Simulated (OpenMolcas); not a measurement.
C$_{3}$H$_{3}$F$_{3}$: excited-state calculation (part 1 of 3)

System: C$_{3}$H$_{3}$F$_{3}$, SMILES C=CC(F)(F)F.
Method: CASPT2/ANO-L-VDZP (OpenMolcas 26.06).

The geometry comes from this level: GFN2-xTB.

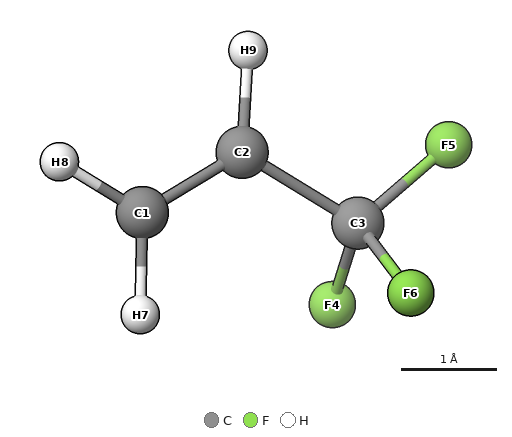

Fig. 1: The input geometry (ball-and-stick view, seen at a tilt; atoms are numbered from 1 in the order of the input). Bond lengths as drawn: C–C 1.32 to 1.50 Å, C–F 1.34 to 1.35 Å and C–H 1.08 Å.

**The input**
```
* C3H3F3 CASPT2
>>> EXPORT MOLCAS_PRINT=2

&GATEWAY
 Coord=mol.xyz
 Basis=ANO-L-VDZP
 Group=NoSym
 RICD

&SEWARD

&RASSCF
 FileOrb=$CurrDir/step2.RasOrb
 Spin=1
 Nactel=2 0 0
 Inactive=23
 Ras2=2
 CIRoot=3 3 1
 OrbListing=Nothing
 OrbAppear=Compact

&CASPT2
 Multistate=all
 Imaginary=0.2

&RASSI
 NrOfJobIphs=1 all
 IphNames
 JOBMIX
 EJob
```

**File mol.xyz**
```
9

C      0.076840    -1.344680     0.383060
C     -0.412050    -0.120740     0.445890
C      0.107180     0.975700    -0.437910
F     -0.051790     0.702480    -1.745700
F     -0.512620     2.141820    -0.213050
F      1.422110     1.199780    -0.263740
H      0.866990    -1.602380    -0.303250
H     -0.295870    -2.130040     1.016520
H     -1.200780     0.178060     1.118170
```

Run on 1 thread of Arm Neoverse V1, 24 GiB of memory available, shared host.

Launch command:
```bash
export MOLCAS_MEM=1860
pymolcas step3.input > step3.log
```

**What the program printed**
```
--- Start Module: gateway ---

                                              &GATEWAY

                       available to each process: 1.9 GB of memory, 1 thread

++    Symmetry information:
      ---------------------

                    Character Table for C1

                             E
                    a        1  x, y, xy, Rz, z, xz, Ry, yz, Rx, I
--

++    Basis set information:
      ----------------------

      Basis set label: C.ANO-L...3S2P1D.

      Electronic valence basis set:
      ------------------
      Associated Effective Charge   6.000000 au
      Associated Actual Charge      6.000000 au
      Nuclear Model: Point charge

      Shell  nPrim  nBasis  Cartesian Spherical Contaminant
         s      14       3        X
         p       9       2        X
         d       4       1                 X

      Basis set label: F.ANO-L...3S2P1D.

      Electronic valence basis set:
      ------------------
      Associated Effective Charge   9.000000 au
      Associated Actual Charge      9.000000 au
      Nuclear Model: Point charge

      Shell  nPrim  nBasis  Cartesian Spherical Contaminant
         s      14       3        X
         p       9       2        X
         d       4       1                 X

      Basis set label: H.ANO-L...2S1P.

      Electronic valence basis set:
      ------------------
      Associated Effective Charge   1.000000 au
      Associated Actual Charge      1.000000 au
      Nuclear Model: Point charge

      Shell  nPrim  nBasis  Cartesian Spherical Contaminant
         s       8       2        X
         p       4       1        X
--

++    Molecular structure info:
      -------------------------

                    ************************************************
                    **** Cartesian Coordinates / bohr, angstrom ****
                    ************************************************

     Center  Label                x              y              z                     x              y              z
        1      C1               0.145207      -2.541077       0.723878              0.076840      -1.344680       0.383060
        2      C2              -0.778662      -0.228166       0.842610             -0.412050      -0.120740       0.445890
        3      C3               0.202541       1.843806      -0.827530              0.107180       0.975700      -0.437910
        4      F4              -0.097869       1.327495      -3.298895             -0.051790       0.702480      -1.745700
        5      F5              -0.968711       4.047453      -0.402606             -0.512620       2.141820      -0.213050
        6      F6               2.687398       2.267256      -0.498396              1.422110       1.199780      -0.263740
        7      H7               1.638374      -3.028059      -0.573059              0.866990      -1.602380      -0.303250
        8      H8              -0.559113      -4.025192       1.920944             -0.295870      -2.130040       1.016520
        9      H9              -2.269145       0.336485       2.113035             -1.200780       0.178060       1.118170

                    ***************************************
                    *    InterNuclear Distances / bohr    *
                    ***************************************

               1 C1            2 C2            3 C3            4 F4            5 F5            6 F6
    1 C1       0.000000
    2 C2       2.493429        0.000000
    3 C3       4.651597        2.836405        0.000000
    4 F4       5.586380        4.476117        2.542532        0.000000
    5 F5       6.776320        4.457308        2.531492        4.067558        0.000000
    6 F6       5.574653        4.476494        2.542077        4.060007        4.067606        0.000000
    7 H7       2.036848        3.960503        5.085415        5.423612        7.542468        5.398739
    8 H8       2.032641        3.953279        6.525287        7.490709        8.410366        7.482509
    9 H9       4.004898        2.038223        4.126521        5.914857        4.668069        5.925772

               7 H7            8 H8            9 H9
    7 H7       0.000000
    8 H8       3.470343        0.000000
    9 H9       5.814118        4.688852        0.000000

                    *******************************************
                    *    InterNuclear Distances / angstrom    *
                    *******************************************

               1 C1            2 C2            3 C3            4 F4            5 F5            6 F6
    1 C1       0.000000
    2 C2       1.319466        0.000000
    3 C3       2.461519        1.500961        0.000000
    4 F4       2.956185        2.368659        1.345450        0.000000
    5 F5       3.585874        2.358706        1.339608        2.152459        0.000000
    6 F6       2.949979        2.368859        1.345209        2.148463        2.152484        0.000000
    7 H7       1.077853        2.095808        2.691085        2.870052        3.991302        2.856890
    8 H8       1.075628        2.091985        3.453033        3.963913        4.450574        3.959573
    9 H9       2.119301        1.078581        2.183661        3.130007        2.470236        3.135784

               7 H7            8 H8            9 H9
    7 H7       0.000000
    8 H8       1.836426        0.000000
    9 H9       3.076699        2.481234        0.000000

                    **************************************
                    *    Valence Bond Angles / degree    *
                    **************************************
                          Atom centers                 Phi
                      2 C2       1 C1       7 H7       121.58
                      2 C2       1 C1       8 H8       121.39
                      7 H7       1 C1       8 H8       117.03
                      1 C1       2 C2       3 C3       121.43
                      1 C1       2 C2       9 H9       123.89
                      3 C3       2 C2       9 H9       114.68
                      2 C2       3 C3       4 F4       112.53
                      2 C2       3 C3       5 F5       112.15
                      2 C2       3 C3       6 F6       112.56
                      4 F4       3 C3       5 F5       106.57
                      4 F4       3 C3       6 F6       105.97
                      5 F5       3 C3       6 F6       106.59

           ***************************************************************
           *              Valence Dihedral Angles / degree               *
           ***************************************************************
                    Atom centers                       Phi1     Phi2     Theta
           7 H7       1 C1       2 C2       9 H9        121.58   123.89  -179.94
           8 H8       1 C1       2 C2       9 H9        121.39   123.89    -0.00
           3 C3       2 C2       1 C1       7 H7        121.43   121.58     0.08
           3 C3       2 C2       1 C1       8 H8        121.43   121.39  -179.98
           1 C1       2 C2       3 C3       4 F4        121.43   112.53    60.29
           1 C1       2 C2       3 C3       5 F5        121.43   112.15  -179.56
           1 C1       2 C2       3 C3       6 F6        121.43   112.56   -59.37
           4 F4       3 C3       2 C2       9 H9        112.53   114.68  -119.69
           5 F5       3 C3       2 C2       9 H9        112.15   114.68     0.46
           6 F6       3 C3       2 C2       9 H9        112.56   114.68   120.65
--

            Nuclear Potential Energy            252.58497020 au

--- Stop Module: gateway /rc=_RC_ALL_IS_WELL_ ---

--- Start Module: seward ---

                                              &SEWARD

                       available to each process: 1.9 GB of memory, 1 thread

               SEWARD will generate:
                  Multipole Moment integrals up to order  2
                  Kinetic Energy integrals
                  Nuclear Attraction integrals (point charge)
                  One-Electron Hamiltonian integrals
                  Velocity integrals
                  Orbital angular momentum around (  0.2544   1.3259  -0.7023 )
                  Velocity quadrupole around (  0.2544   1.3259  -0.7023 )
                  RI decomposed two-electron repulsion integrals stored Cholesky style
                   - acCD auxiliary basis
                   - CD Threshold:   1.00E-04

                   Integrals are discarded if absolute value <: 1.00E-14
                   Integral cutoff threshold is set to       <: 1.00E-16

            Nuclear Potential Energy            252.58497020 au

      Basis set specifications :
      Symmetry species         a
      Basis functions           99

--- Stop Module: seward /rc=_RC_ALL_IS_WELL_ ---
--- Module seward spent 2 seconds ---

--- Start Module: rasscf ---

                                              &RASSCF

                       available to each process: 1.9 GB of memory, 1 thread

      Header of the ONEINT file:
      --------------------------

      OrdInt status: non-squared

      Cartesian coordinates in angstrom:
      -----------------------------------------------------
      No.  Label        X            Y            Z
      -----------------------------------------------------
       1   C1         0.07684000  -1.34468000   0.38306000
       2   C2        -0.41205000  -0.12074000   0.44589000
       3   C3         0.10718000   0.97570000  -0.43791000
       4   F4        -0.05179000   0.70248000  -1.74570000
       5   F5        -0.51262000   2.14182000  -0.21305000
       6   F6         1.42211000   1.19978000  -0.26374000
       7   H7         0.86699000  -1.60238000  -0.30325000
       8   H8        -0.29587000  -2.13004000   1.01652000
       9   H9        -1.20078000   0.17806000   1.11817000
      -----------------------------------------------------
      Nuclear repulsion energy =  252.58497020

++    Wave function specifications:
      -----------------------------

      Number of closed shell electrons          46
      Number of electrons in active shells       2
      Max number of holes in RAS1 space          0
      Max nr of electrons in RAS3 space          0
      Number of inactive orbitals               23
      Number of active orbitals                  2
      Number of secondary orbitals              74
      Spin quantum number                      0.0
      State symmetry                             1
--

++    Orbital specifications:
      -----------------------

      Symmetry species                           1
                                                 a
      Frozen orbitals                            0
      Inactive orbitals                         23
      Active orbitals                            2
      RAS1 orbitals                              0
      RAS2 orbitals                              2
      RAS3 orbitals                              0
      Secondary orbitals                        74
      Deleted orbitals                           0
      Number of basis functions                 99
--

++    CI expansion specifications:
      ----------------------------

      Number of CSFs                             3
      Number of spin combinations                3
      Number of determinants                     4
      Number of root(s) required                 3
      Root chosen for geometry opt.              3
      CI roots used                              1     2     3
      weights                                0.333 0.333 0.333
      highest root included in the CI            3
      max. size of the explicit Hamiltonian      3
--

++    Optimization specifications:
      ----------------------------

      RASSCF algorithm: LK RI/DF
      Maximum number of macro iterations       200
      Maximum number of SX iterations          100
      Threshold for RASSCF energy            1.000E-08
      Threshold for max MO rotation          1.000E-01
      Threshold for max BLB element          1.000E-04
      Level shift parameter                  5.000E-01
      Make Quasi-Newton update
--

      The MO-coefficients are taken from the file:
      step2.RasOrb
      Title: RASSCF average (pseudo-natural) orbitals

      Total molecular charge    0.00

      ************************************************************************************************************************
      *                                            Wave function control section                                             *
      ************************************************************************************************************************

                                         RASSCF iterations: Energy and convergence statistics
                                         ----------------------------------------------------

          iter iter root      energy       change     param      element    value   shift minimum  type update hh:mm:ss
 Nr of preliminary CI iterations:   1
        1   1    3    0  -413.50857068    0.00E+00   1.15E-05   23  24 1 -8.10E-06   0.26   0.00    SX    NO    0:00:00
        2   1    3    0  -413.50857068   -4.96E-10   1.08E-05   23  24 1 -7.57E-06   0.26   0.00    SX    NO    0:00:00
        3   1    3    0  -413.50857068   -3.49E-10   1.01E-05   23  24 1 -7.08E-06   0.26   0.00    SX    NO    0:00:00
        4   1    3    0  -413.50857068   -2.90E-10   9.42E-06   23  24 1 -6.61E-06   0.26   0.00    SX    NO    0:00:00
      Convergence after  4 iterations
        5   1    3    0  -413.50857068   -2.49E-10   9.42E-06   23  24 1 -6.16E-06   0.26   0.00    SX    NO    0:00:00

      ************************************************************************************************************************
                                                      Wave function printout:
                       occupation of active orbitals, and spin coupling of open shells (u,d: Spin up or down)
      ************************************************************************************************************************

      Note: transformation to natural orbitals
      has been made, which may change the order of the CSFs.

      printout of CI-coefficients larger than  0.05 for root  1
      energy=    -413.802290
      conf/sym  11     Coeff  Weight
             1  20   0.97886 0.95817
             2  ud   0.11127 0.01238
             3  02  -0.17160 0.02945

      printout of CI-coefficients larger than  0.05 for root  2
      energy=    -413.459391
      conf/sym  11     Coeff  Weight
             1  20  -0.08487 0.00720
             2  ud   0.98439 0.96903
             3  02   0.15416 0.02377

      printout of CI-coefficients larger than  0.05 for root  3
      energy=    -413.264031
      conf/sym  11     Coeff  Weight
             1  20   0.18608 0.03462
             2  ud  -0.13634 0.01859
             3  02   0.97303 0.94679

      Natural orbitals and occupation numbers for root  1
      sym 1:   1.937372   0.062628

      Natural orbitals and occupation numbers for root  2
      sym 1:   0.902127   1.097873

      Natural orbitals and occupation numbers for root  3
      sym 1:   0.060858   1.939142

      ************************************************************************************************************************
      *                                                    Final results                                                     *
      ************************************************************************************************************************
```

The OpenMolcas run behind this (9 atoms in its input) took 12 s on one thread of Arm Neoverse V1. The machine was shared, so the time is rough.
